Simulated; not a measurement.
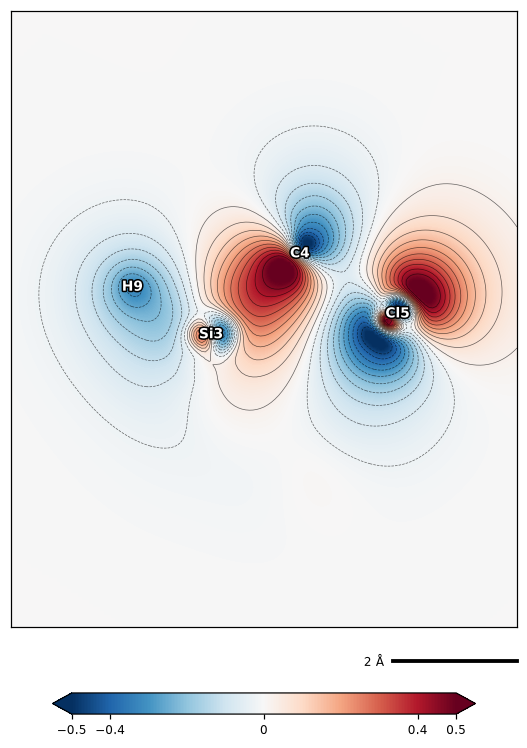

C₂H₇ClOSi. The HOMO−1 on the plane of atoms Si3, C4 and Cl5 (values in Å⁻³ᐟ²; the overall sign is arbitrary).

Level of theory: RKS r2SCAN-D4/6-31G*.

```xyz
12

O    -1.1467    1.1450    1.4512
C    -0.3455   -0.2628    1.5736
Si    0.8134   -0.4025    0.1854
C     0.1568   -0.2612   -1.6283
Cl   -0.9129    1.2508   -1.6756
H    -1.2555    1.4088    0.5019
H    -1.1792   -0.9539    1.7001
H    -0.5608    1.7944    1.8761
H     1.5218   -1.7133    0.2810
H     1.7974    0.7288    0.2210
H    -0.5032   -1.0778   -1.9369
H     0.9125   -0.0957   -2.4047
```

Where does this orbital lie, and at what energy?

Its weight (Hirshfeld) is mainly on Cl5 (about 40 %), C4 (about 20 %), Si3 (about 20 %) and H9 (about 5 %). Its energy is −7.31 eV.

Timing: the r2SCAN-D4/6-31G* relaxation behind this (12 atoms in its input) needed 29 s on 2 threads of AMD EPYC 9R14 (Zen 4), with a peak memory of 0.19 GiB. The host was shared with other jobs. The program was a development build.
